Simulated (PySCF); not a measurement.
# Saddle-point search of C₃H₄F₂N₂Sn

The run: saddle-point search of C₃H₄F₂N₂Sn. Method and program: PBE0-D3(BJ)/def2-SVP saddle search from the GFN2-xTB point and Hessian, gas phase (PySCF 2.14.0).

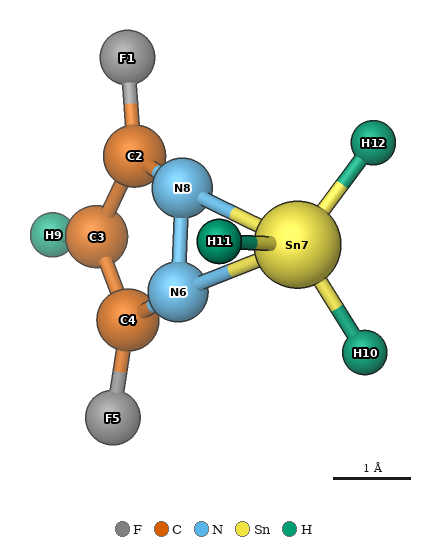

The starting structure (ball-and-stick view, seen at a tilt; atoms are numbered from 1 in the order of the input). Sticks mark near contacts. Bond lengths as drawn: C–C 1.39 Å, C–F 1.33 Å, C–H 1.07 Å, C–N 1.32 Å, H–Sn 1.66 to 1.69 Å, N–N 1.37 Å and N–Sn 2.22 Å.

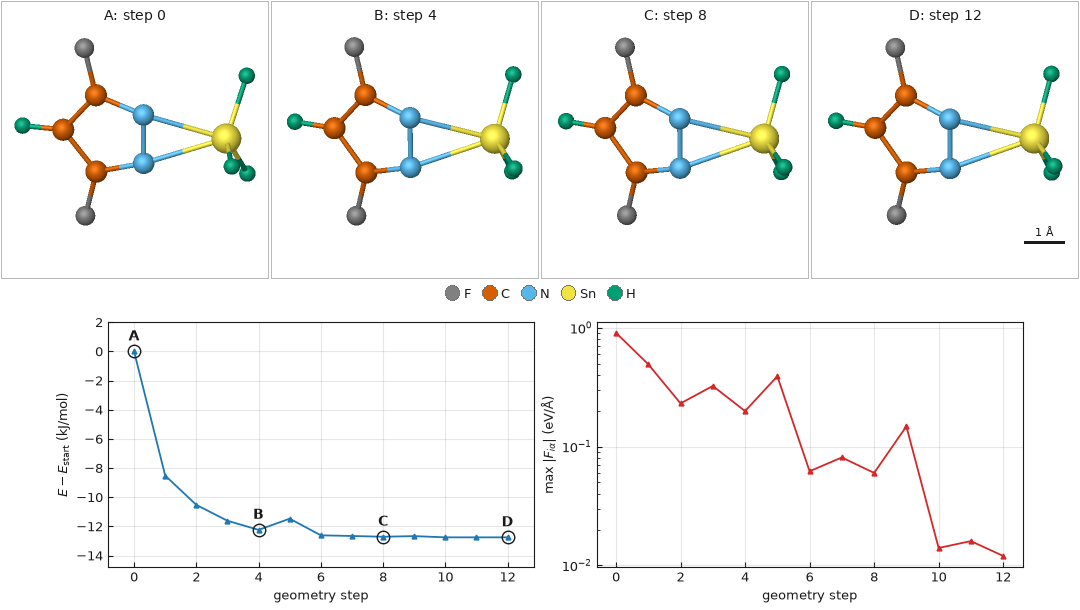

Frames of the saddle-point search (ball-and-stick view, seen at a tilt) above the curves, on which the letters mark them (steps are counted from 0).

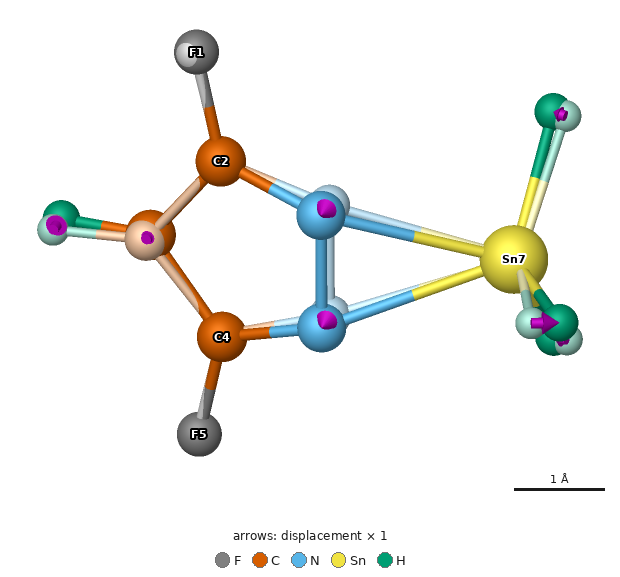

Start (faint) and end (solid) with the displacements as pink arrows, at true length (ball-and-stick view, seen at a tilt). The two geometries are laid on each other by the best rigid fit. After 12 geometry steps the energy has fallen by 12.7 kJ/mol. The largest force component goes from 0.91 to 0.012 eV/Å. The largest move after the best rigid fit is that of H11, 0.32 Å. Largest moves by element: H 0.32 Å, N 0.31 Å, C 0.13 Å, Sn 0.05 Å, F 0.05 Å. Distances before and after: N6–Sn7 2.218 → 2.277 Å, Sn7–H11 1.660 → 1.699 Å, Sn7–H10 1.688 → 1.716 Å, N6–N8 1.365 → 1.389 Å. Among the angles that change: C2–N8–Sn7 164.5° → 145.4°, N6–Sn7–H11 94.4° → 98.9°, H10–Sn7–H11 117.0° → 114.8°. (Atoms are counted from 1 in the order of the input.)

The input and output of the run follow.

**The input**
```
{"job": {"xc": "PBE0", "basis": "def2-SVP", "kind": "refine"}, "charge": 0, "multiplicity": 1}
F     -1.859363     1.624870    -1.255670
C     -1.323467     0.647000    -0.537968
C     -1.928763    -0.521641    -0.102044
C     -0.895302    -1.153715     0.572189
F     -0.918890    -2.330575     1.182888
N      0.205257    -0.425613     0.557714
Sn     2.138262     0.515222     0.010637
N     -0.065557     0.713331    -0.144458
H     -2.939385    -0.841233    -0.230653
H      2.944111    -0.967761    -0.019475
H      2.247415     1.404269     1.408699
H      2.395683     1.335847    -1.441858
```

The first line tells a small driver script what to run in PySCF; the rest is the geometry in Å.

Run as:
```bash
OMP_NUM_THREADS=1 python <driver script> task.json out
```

**Output**
```
step      E/eV     max force
  0    -17398.40121   1.0136
  1    -17398.48943   0.5444
  2    -17398.51027   0.2654
  3    -17398.52153   0.3611
  4    -17398.52801   0.2309
  5    -17398.52006   0.5501
  6    -17398.53188   0.0849
  7    -17398.53236   0.1079
  8    -17398.53290   0.0739
  9    -17398.53245   0.1817
 10    -17398.53332   0.0151
 11    -17398.53332   0.0186
 12    -17398.53332   0.0143
```

**Trajectory as extended XYZ (Å, eV, eV/Å), 13 frames, from step=0 to step=12**
```
12
Properties=species:S:1:pos:R:3:forces:R:3 step=0 energy=-17398.40121
F    -1.8594    1.6249   -1.2557    0.2040  -0.4570   0.3330
C    -1.3235    0.6470   -0.5380   -0.1920   0.7680  -0.6330
C    -1.9288   -0.5216   -0.1020    0.0910   0.0310   0.0160
C    -0.8953   -1.1537    0.5722    0.2060  -0.9070   0.3990
F    -0.9189   -2.3306    1.1829   -0.0290   0.5330  -0.2760
N     0.2053   -0.4256    0.5577   -0.2540  -0.4080   0.4070
Sn    2.1383    0.5152    0.0106    0.3560  -0.0510  -0.2190
N    -0.0656    0.7133   -0.1445   -0.4510   0.4240  -0.1090
H    -2.9394   -0.8412   -0.2307   -0.6630  -0.1920  -0.0560
H     2.9441   -0.9678   -0.0195    0.2940  -0.3140  -0.0050
H     2.2474    1.4043    1.4087    0.2700   0.3580   0.4740
H     2.3957    1.3358   -1.4419    0.1680   0.2160  -0.3320
12
Properties=species:S:1:pos:R:3:forces:R:3 step=1 energy=-17398.48943
F    -1.8775    1.6131   -1.2609    0.1310  -0.2540   0.1910
C    -1.3421    0.6469   -0.5382   -0.1010   0.4030  -0.3510
C    -1.9417   -0.5356   -0.1195    0.0500   0.0060  -0.0080
C    -0.9122   -1.1588    0.5768    0.1120  -0.4930   0.2020
F    -0.9373   -2.3343    1.1770   -0.0030   0.3050  -0.1540
N     0.1756   -0.4083    0.6010    0.0220  -0.2070   0.2500
Sn    2.1517    0.5169    0.0090    0.0280  -0.0380  -0.0730
N    -0.0965    0.7346   -0.1048   -0.1000   0.3060  -0.0660
H    -2.9540   -0.8674   -0.2666   -0.3700  -0.1110  -0.0360
H     2.9722   -0.9858   -0.0284    0.0540  -0.0230   0.0020
H     2.3434    1.4304    1.4188    0.1360   0.0770   0.0740
H     2.4182    1.3482   -1.4643    0.0410   0.0280  -0.0310
12
Properties=species:S:1:pos:R:3:forces:R:3 step=2 energy=-17398.51027
F    -1.8808    1.6067   -1.2606    0.0640  -0.0730   0.0560
C    -1.3477    0.6488   -0.5354    0.0570   0.1350  -0.0700
C    -1.9426   -0.5492   -0.1420    0.0970   0.0300   0.0020
C    -0.9183   -1.1634    0.5773    0.1160  -0.0910   0.0690
F    -0.9463   -2.3405    1.1617    0.0280   0.1070  -0.0470
N     0.1573   -0.3905    0.6494   -0.1600  -0.1810   0.1100
Sn    2.1345    0.5141    0.0081    0.0850   0.0610   0.0690
N    -0.1155    0.7606   -0.0575   -0.2310   0.1010  -0.0620
H    -2.9570   -0.8907   -0.3067   -0.0840  -0.0330  -0.0220
H     2.9657   -0.9758   -0.0237    0.0330  -0.1480  -0.0090
H     2.4383    1.4469    1.3921    0.0130   0.0310   0.0430
H     2.4124    1.3332   -1.4629   -0.0180   0.0620  -0.1370
12
Properties=species:S:1:pos:R:3:forces:R:3 step=3 energy=-17398.52153
F    -1.8702    1.5911   -1.2911    0.0640  -0.0460   0.0620
C    -1.3438    0.6551   -0.5339    0.2240   0.0560   0.0720
C    -1.9208   -0.5644   -0.1719    0.1710   0.0350   0.0730
C    -0.9080   -1.1451    0.5962    0.1570   0.0940   0.0230
F    -0.9190   -2.3244    1.1735    0.0000   0.0300  -0.0190
N     0.1387   -0.3348    0.7303   -0.2840  -0.1570  -0.0550
Sn    2.1304    0.5090    0.0153   -0.0560  -0.0590  -0.0710
N    -0.1393    0.8138    0.0102   -0.3240  -0.0120  -0.1590
H    -2.9221   -0.9363   -0.3794    0.0980   0.0210   0.0020
H     2.9056   -1.0293   -0.0738   -0.0620   0.1050   0.0130
H     2.4941    1.4235    1.4015    0.0240  -0.0120  -0.0240
H     2.3545    1.3417   -1.4768   -0.0120  -0.0560   0.0830
12
Properties=species:S:1:pos:R:3:forces:R:3 step=4 energy=-17398.52801
F    -1.8593    1.5765   -1.3165    0.0450  -0.0250   0.0460
C    -1.3384    0.6600   -0.5333    0.0790  -0.0350   0.0050
C    -1.8944   -0.5743   -0.1895   -0.0150  -0.0510   0.0190
C    -0.8964   -1.1265    0.6177   -0.0110   0.0460  -0.0730
F    -0.8956   -2.3064    1.1920    0.0080   0.0090  -0.0010
N     0.1204   -0.2903    0.7863   -0.1510  -0.0110  -0.0290
Sn    2.1011    0.5026    0.0180    0.0400   0.0800   0.1690
N    -0.1621    0.8522    0.0499   -0.1280  -0.0080  -0.0180
H    -2.8725   -0.9830   -0.4511    0.1990   0.0890   0.0760
H     2.8172   -1.0491   -0.1163    0.0040  -0.0260   0.0050
H     2.5774    1.3923    1.4009   -0.0750  -0.0920  -0.1440
H     2.3026    1.3459   -1.4581    0.0050   0.0230  -0.0550
12
Properties=species:S:1:pos:R:3:forces:R:3 step=5 energy=-17398.52006
F    -1.8350    1.5685   -1.3320    0.0280  -0.0060   0.0240
C    -1.3244    0.6656   -0.5276    0.2830   0.0360   0.2240
C    -1.8597   -0.5890   -0.2183    0.3090   0.1450   0.1330
C    -0.8813   -1.1113    0.6321    0.2030   0.2790   0.0650
F    -0.8658   -2.2967    1.1961    0.0130   0.0360  -0.0090
N     0.1002   -0.2361    0.8671   -0.3610  -0.3730  -0.1820
Sn    2.0839    0.4983    0.0191   -0.1860  -0.1220  -0.1300
N    -0.1833    0.9031    0.1224   -0.3910  -0.1430  -0.3120
H    -2.8138   -1.0183   -0.5126    0.0520   0.0080  -0.0050
H     2.7330   -1.0873   -0.1543   -0.0230   0.0930   0.0270
H     2.5874    1.3621    1.3781    0.0780   0.0790   0.1190
H     2.2587    1.3409   -1.4701   -0.0050  -0.0310   0.0460
12
Properties=species:S:1:pos:R:3:forces:R:3 step=6 energy=-17398.53188
F    -1.8476    1.5831   -1.3064   -0.0200   0.0200  -0.0230
C    -1.3320    0.6615   -0.5286    0.0460  -0.0290   0.0280
C    -1.8870   -0.5750   -0.1931    0.0560   0.0440   0.0030
C    -0.8942   -1.1298    0.6139    0.0620   0.0580   0.0010
F    -0.8930   -2.3128    1.1818    0.0040   0.0040   0.0000
N     0.1177   -0.2908    0.7948   -0.0560  -0.0510   0.0020
Sn    2.0997    0.5054    0.0170   -0.0590  -0.0260  -0.0470
N    -0.1620    0.8547    0.0634   -0.0480  -0.0300  -0.0010
H    -2.8613   -0.9779   -0.4507   -0.0110  -0.0040  -0.0050
H     2.8081   -1.0524   -0.1042    0.0110   0.0020   0.0000
H     2.5529    1.3985    1.3852    0.0150   0.0260   0.0320
H     2.2988    1.3355   -1.4730   -0.0010  -0.0130   0.0120
12
Properties=species:S:1:pos:R:3:forces:R:3 step=7 energy=-17398.53236
F    -1.8532    1.5833   -1.3102   -0.0110   0.0000   0.0090
C    -1.3340    0.6681   -0.5262   -0.0530  -0.0200  -0.0460
C    -1.8781   -0.5742   -0.1957   -0.0810  -0.0270  -0.0340
C    -0.8860   -1.1211    0.6151   -0.0440  -0.0750  -0.0340
F    -0.8744   -2.3063    1.1786    0.0050   0.0140  -0.0040
N     0.1153   -0.2745    0.8003    0.0610   0.0800   0.0390
Sn    2.0887    0.4932    0.0216    0.0760   0.0330   0.0310
N    -0.1719    0.8713    0.0702    0.0260   0.0240   0.0530
H    -2.8453   -0.9896   -0.4651    0.0240   0.0180   0.0170
H     2.7974   -1.0638   -0.1078    0.0110  -0.0090   0.0090
H     2.5626    1.3906    1.3881   -0.0120  -0.0240  -0.0420
H     2.2788    1.3230   -1.4689   -0.0020  -0.0140   0.0010
12
Properties=species:S:1:pos:R:3:forces:R:3 step=8 energy=-17398.53290
F    -1.8417    1.5906   -1.2992    0.0040  -0.0110   0.0090
C    -1.3280    0.6681   -0.5196   -0.0140   0.0250  -0.0020
C    -1.8759   -0.5756   -0.2026    0.0030   0.0090  -0.0080
C    -0.8891   -1.1282    0.6123    0.0200   0.0070   0.0190
F    -0.8838   -2.3178    1.1666    0.0080   0.0170  -0.0020
N     0.1107   -0.2813    0.8175   -0.0110  -0.0390  -0.0050
Sn    2.0857    0.4998    0.0159    0.0290   0.0320   0.0600
N    -0.1707    0.8692    0.0923   -0.0210  -0.0060  -0.0210
H    -2.8438   -0.9851   -0.4757    0.0080   0.0010  -0.0060
H     2.7989   -1.0565   -0.0925    0.0020  -0.0150   0.0020
H     2.5640    1.4103    1.3719   -0.0150  -0.0200  -0.0430
H     2.2737    1.3064   -1.4870   -0.0130  -0.0010  -0.0030
12
Properties=species:S:1:pos:R:3:forces:R:3 step=9 energy=-17398.53245
F    -1.8334    1.6216   -1.2570   -0.0250   0.0110  -0.0180
C    -1.3233    0.6813   -0.4978   -0.0970  -0.0680  -0.0420
C    -1.8734   -0.5687   -0.2068   -0.1480  -0.0190  -0.0530
C    -0.8888   -1.1390    0.5986   -0.0920  -0.1130  -0.0670
F    -0.8897   -2.3403    1.1289    0.0230   0.0440  -0.0060
N     0.1142   -0.3030    0.8140    0.1250   0.1250   0.0420
Sn    2.0877    0.4969    0.0222    0.0160  -0.0250  -0.0630
N    -0.1657    0.8642    0.1131    0.0650  -0.0100   0.0770
H    -2.8419   -0.9756   -0.4966    0.1260   0.0630   0.0530
H     2.8278   -1.0547   -0.0332   -0.0050   0.0490   0.0140
H     2.5482    1.4720    1.3350    0.0070  -0.0200  -0.0030
H     2.2381    1.2451   -1.5205    0.0040  -0.0370   0.0660
12
Properties=species:S:1:pos:R:3:forces:R:3 step=10 energy=-17398.53332
F    -1.8327    1.6018   -1.2839    0.0000  -0.0010   0.0000
C    -1.3236    0.6709   -0.5118   -0.0060   0.0010  -0.0060
C    -1.8754   -0.5728   -0.2050    0.0020  -0.0030   0.0080
C    -0.8914   -1.1353    0.6075    0.0010   0.0090  -0.0010
F    -0.8913   -2.3279    1.1543   -0.0040  -0.0140   0.0040
N     0.1119   -0.2959    0.8186    0.0000   0.0090  -0.0030
Sn    2.0863    0.5030    0.0160   -0.0020   0.0010   0.0100
N    -0.1652    0.8609    0.1016    0.0110   0.0090   0.0030
H    -2.8441   -0.9764   -0.4823   -0.0100  -0.0070  -0.0070
H     2.8086   -1.0507   -0.0700    0.0050  -0.0070   0.0020
H     2.5574    1.4357    1.3548    0.0010   0.0010   0.0020
H     2.2596    1.2867   -1.4999    0.0010   0.0040  -0.0110
12
Properties=species:S:1:pos:R:3:forces:R:3 step=11 energy=-17398.53332
F    -1.8330    1.6003   -1.2857    0.0000  -0.0010  -0.0020
C    -1.3239    0.6703   -0.5127   -0.0050   0.0010  -0.0040
C    -1.8760   -0.5728   -0.2038   -0.0160  -0.0080  -0.0050
C    -0.8917   -1.1345    0.6090   -0.0070  -0.0090  -0.0030
F    -0.8923   -2.3271    1.1564    0.0020   0.0030   0.0010
N     0.1119   -0.2951    0.8184    0.0050   0.0070   0.0040
Sn    2.0867    0.5035    0.0161    0.0010  -0.0010  -0.0050
N    -0.1651    0.8609    0.1001    0.0080   0.0030   0.0030
H    -2.8445   -0.9777   -0.4824    0.0120   0.0040   0.0040
H     2.8083   -1.0512   -0.0731    0.0000   0.0020   0.0020
H     2.5583    1.4329    1.3570    0.0000   0.0020   0.0010
H     2.2614    1.2904   -1.4994    0.0000  -0.0030   0.0040
12
Properties=species:S:1:pos:R:3:forces:R:3 step=12 energy=-17398.53332
F    -1.8322    1.5997   -1.2868    0.0010  -0.0010  -0.0010
C    -1.3235    0.6699   -0.5131    0.0010  -0.0020   0.0000
C    -1.8758   -0.5734   -0.2046    0.0120   0.0050   0.0060
C    -0.8920   -1.1346    0.6093    0.0040   0.0080   0.0030
F    -0.8926   -2.3267    1.1576   -0.0020  -0.0040   0.0010
N     0.1113   -0.2948    0.8199   -0.0050  -0.0030  -0.0030
Sn    2.0862    0.5039    0.0157   -0.0010   0.0020   0.0040
N    -0.1652    0.8610    0.1008   -0.0020  -0.0010  -0.0020
H    -2.8439   -0.9778   -0.4827   -0.0080  -0.0050  -0.0050
H     2.8069   -1.0509   -0.0747    0.0000  -0.0010   0.0010
H     2.5597    1.4319    1.3572   -0.0020   0.0010  -0.0010
H     2.2610    1.2918   -1.4987    0.0000   0.0010  -0.0020
```

**Key numbers**

| quantity | value |
| --- | --- |
| outcome | converged |
| total energy | −639.384312 hartree |
| hardware | 1 CPU thread, shared host |
| wall time | 3.7 min |
| peak memory | 0.6 GiB |

Hardware used: one thread of Arm Neoverse V1. The machine was shared with other jobs.
